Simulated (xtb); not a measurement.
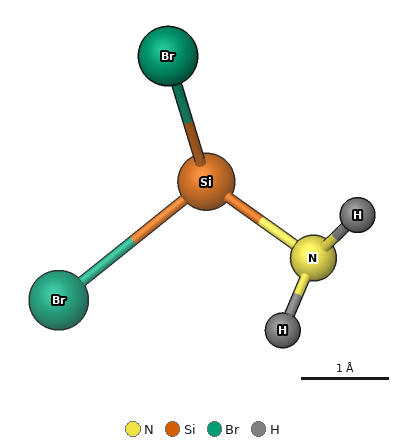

The input geometry (ball-and-stick view, seen at a tilt). Bond lengths as drawn: Br–Si 2.18 to 2.19 Å, H–N 0.99 to 1.03 Å and N–Si 1.66 Å.

SiNH2Br2: geometry relaxation (part 1 of 3)

SiNH2Br2, multiplicity 4, computed with GFN0-xTB (xtb 6.7.1).

The geometry: force field.

The input (geom.xyz):
```
6

N     -0.40240     0.92800     0.15420
Si    -0.41520    -0.68960     0.52680
Br     1.68660    -1.09540     0.93970
Br    -0.87800    -1.70560    -1.35630
H      0.35830     1.41590     0.55260
H     -0.30720     1.08270    -0.86320
```

File xcontrol:
```
$chrg 0
$spin 3
$end
```

Command:
```bash
xtb geom.xyz --cma --pop --gfn 0 -I xcontrol -o vtight | tee geom.out
```

Log:
```
* xtb version 6.7.1
   ID    Z sym.   atoms
    1    7 N      1
    2   14 Si     2
    3   35 Br     3, 4
    4    1 H      5, 6

           -------------------------------------------------
          |                Calculation Setup                |
           -------------------------------------------------

          program call               : xtb geom.xyz --cma --pop --gfn 0 -I xcontrol -o vtight
          coordinate file            : geom.xyz
          omp threads                :                     1

           -------------------------------------------------
          |                 G F N 0 - x T B                 |
           -------------------------------------------------

      * Hamiltonian:
        H0-scaling (s, p, d)           2.000000    2.486800    2.270000
        zeta-weighting                 1.000000
      * Dispersion:
        s8                             2.850000
        a1                             0.800000
        a2                             4.600000
        s9                             0.000000
      * Repulsion:
        kExp                           1.500000
        rExp                           1.000000
      * Coulomb:
        alpha                          0.000000
        third order                    atomic
        anisotropic                    false
      * Polar bond correction:
        rad-shift                      0.053700
        strength                      -0.012900
        en-exp                         3.484700
        en-scale                       0.509700

          ...................................................
          :                      SETUP                      :
          :.................................................:
          :  # basis functions                  38          :
          :  # atomic orbitals                  35          :
          :  # shells                           15          :
          :  # electrons                        25          :
          :  electronic temp.          300.0000000     K    :
          :  accuracy                    1.0000000          :
          :  -> integral cutoff          0.2500000E+02      :
          :  -> integral neglect         0.1000000E-07      :
          ...................................................
  Checking positiv definite overlap ...  done.

         #    Occupation            Energy/Eh            Energy/eV
      -------------------------------------------------------------
         1        2.0000           -0.7336080             -19.9625
       ...           ...                  ...                  ...
         8        2.0000           -0.4412199             -12.0062
         9        2.0000           -0.4369221             -11.8893
        10        1.9989           -0.4274827             -11.6324
        11        1.9155           -0.4232969             -11.5185
        12        1.0856           -0.4187833             -11.3957
        13        1.0000           -0.3304148              -8.9910
        14        1.0000           -0.2391144              -6.5066 (HOMO)
        15        0.0000           -0.2179304              -5.9302 (LUMO)
        16                         -0.1757686              -4.7829
        17                         -0.1226959              -3.3387
        18                         -0.1169497              -3.1824
        19                         -0.0676004              -1.8395
       ...                                ...                  ...
        35                          0.8021111              21.8266
      -------------------------------------------------------------
                  HL-Gap            0.0211840 Eh            0.5764 eV
             Fermi-level            0.0000000 Eh            0.0000 eV

 EHT (total)                   0 d,  0 h,  0 min,  0.002 sec
 EHT setup                      ...        0 min,  0.000 sec (  2.330%)
 Coordination number            ...        0 min,  0.000 sec (  0.807%)
 EEQ model density              ...        0 min,  0.000 sec (  0.862%)
 D4 Dispersion                  ...        0 min,  0.000 sec (  3.354%)
 Integral evaluation            ...        0 min,  0.001 sec ( 30.231%)
 Cholesky factorization         ...        0 min,  0.000 sec (  1.485%)
 Zeroth order Hamiltonian       ...        0 min,  0.000 sec ( 11.520%)
 Gradient calculation           ...        0 min,  0.001 sec ( 43.903%)

         :::::::::::::::::::::::::::::::::::::::::::::::::::::
         ::                     SUMMARY                     ::
         :::::::::::::::::::::::::::::::::::::::::::::::::::::
         :: total energy             -12.927493344951 Eh    ::
         :: gradient norm              0.123897579843 Eh/a0 ::
         :: HOMO-LUMO gap              0.576446809123 eV    ::
         ::.................................................::
         :: H0 energy                -12.846959431619 Eh    ::
         :: repulsion energy           0.095870361420 Eh    ::
         :: electrostat energy        -0.174579721058 Eh    ::
         :: -> Gsolv                   0.000000000000 Eh    ::
         ::    -> Gsasa                0.000000000000 Eh    ::
         ::    -> Gshift               0.000000000000 Eh    ::
         :: dispersion energy         -0.001824553694 Eh    ::
         :: short-range corr.          0.000000000000 Eh    ::
         :: add. restraining           0.000000000000 Eh    ::
         :: total charge               0.000000000000 e     ::
         :::::::::::::::::::::::::::::::::::::::::::::::::::::

      -----------------------------------------------------------
     |                   =====================                   |
     |                        A N C O P T                        |
     |                   =====================                   |
     |               Approximate Normal Coordinate               |
     |                Rational Function Optimizer                |
      -----------------------------------------------------------
      -----------------------------------------------------------
     |                   =====================                   |
     |                        A N C O P T                        |
     |                   =====================                   |
     |               Approximate Normal Coordinate               |
     |                Rational Function Optimizer                |
      -----------------------------------------------------------

          ...................................................
          :                      SETUP                      :
          :.................................................:
          :   optimization level         verytight          :
          :   max. optcycles                   200          :
          :   ANC micro-cycles                  20          :
          :   degrees of freedom                12          :
          :.................................................:
          :   RF solver                   davidson          :
          :   write xtbopt.log                true          :
          :   linear?                        false          :
          :   energy convergence         0.1000000E-06 Eh   :
          :   grad. convergence          0.2000000E-03 Eh/α :
          :   maxmium RF displ.          1.0000000          :
          :   Hlow (freq-cutoff)         0.1000000E-01      :
          :   Hmax (freq-cutoff)         5.0000000          :
          :   S6 in model hess.         20.0000000          :
          ...................................................

generating ANC from exact Hessian ...
Using Lindh-Hessian (1995)
 Shifting diagonal of input Hessian by    1.0594021222233572E-002
 Lowest  eigenvalues of input Hessian
    0.010000    0.000000    0.000000    0.000000    0.000000    0.000000
    0.000000    0.013924    0.015634    0.016880    0.119721    0.152848
    0.183285    0.238208    0.281423    0.818126    1.307933    1.644290
 Highest eigenvalues
    0.183285    0.238208    0.281423    0.818126    1.307933    1.644290

........................................................................
.............................. CYCLE    1 ..............................
........................................................................
     Diagonalization            ...        0 min,  0.000 sec
 * total energy  :   -12.9274933 Eh     change        0.0000000E+00 Eh
   gradient norm :     0.1235485 Eh/α   predicted     0.0000000E+00 (   0.00%)
   displ. norm   :     0.5789014 α      lambda       -0.6309389E-01
   maximum displ.:     0.3630297 α      in ANC's #6, #1, #5, ...

........................................................................
.............................. CYCLE    2 ..............................
........................................................................
     Diagonalization            ...        0 min,  0.000 sec
 * total energy  :   -12.9602668 Eh     change       -0.3277343E-01 Eh
   gradient norm :     0.0362218 Eh/α   predicted    -0.4211917E-01 (  28.52%)
   displ. norm   :     0.6186992 α      lambda       -0.9866355E-02
   maximum displ.:     0.6098351 α      in ANC's #1, #2, #7, ...

........................................................................
.............................. CYCLE    3 ..............................
........................................................................
     Diagonalization            ...        0 min,  0.000 sec
 * total energy  :   -12.9694180 Eh     change       -0.9151195E-02 Eh
   gradient norm :     0.0203079 Eh/α   predicted    -0.6821566E-02 ( -25.46%)
   displ. norm   :     0.7215735 α      lambda       -0.1003274E-01
   maximum displ.:     0.7073358 α      in ANC's #1, #2, #3, ...

........................................................................
.............................. CYCLE    4 ..............................
........................................................................
     Diagonalization            ...        0 min,  0.000 sec
 * total energy  :   -12.9776260 Eh     change       -0.8208070E-02 Eh
   gradient norm :     0.0153549 Eh/α   predicted    -0.7628267E-02 (  -7.06%)
   displ. norm   :     0.5103301 α      lambda       -0.4238622E-02
   maximum displ.:     0.4388006 α      in ANC's #1, #3, #2, ...

........................................................................
.............................. CYCLE    5 ..............................
........................................................................
     Diagonalization            ...        0 min,  0.000 sec
 * total energy  :   -12.9793781 Eh     change       -0.1752020E-02 Eh
   gradient norm :     0.0241656 Eh/α   predicted    -0.2671255E-02 (  52.47%)
   displ. norm   :     0.3118904 α      lambda       -0.4184844E-02
   maximum displ.:     0.2280495 α      in ANC's #3, #4, #5, ...

........................................................................
.............................. CYCLE    6 ..............................
........................................................................
     Diagonalization            ...        0 min,  0.000 sec
 * total energy  :   -12.9831448 Eh     change       -0.3766737E-02 Eh
   gradient norm :     0.0231296 Eh/α   predicted    -0.2295968E-02 ( -39.05%)
   displ. norm   :     0.6983030 α      lambda       -0.1107903E-01
   maximum displ.:     0.3753695 α      in ANC's #3, #5, #4, ...

........................................................................
.............................. CYCLE    7 ..............................
........................................................................
     Diagonalization            ...        0 min,  0.000 sec
 * total energy  :   -12.9913497 Eh     change       -0.8204870E-02 Eh
   gradient norm :     0.0173941 Eh/α   predicted    -0.8240733E-02 (   0.44%)
   displ. norm   :     0.4175105 α      lambda       -0.3336757E-02
   maximum displ.:     0.2349376 α      in ANC's #5, #4, #9, ...

........................................................................
.............................. CYCLE    8 ..............................
........................................................................
     Diagonalization            ...        0 min,  0.000 sec
 * total energy  :   -12.9927382 Eh     change       -0.1388534E-02 Eh
   gradient norm :     0.0203727 Eh/α   predicted    -0.1959205E-02 (  41.10%)
   displ. norm   :     0.2505414 α      lambda       -0.2132484E-02
   maximum displ.:     0.2088285 α      in ANC's #1, #3, #5, ...
```

Time and hardware: the xtb run behind this (6 atoms in its input) took 0.08 s of wall time on one thread of Intel Xeon Platinum 8375C (Ice Lake). The host was shared with other jobs.
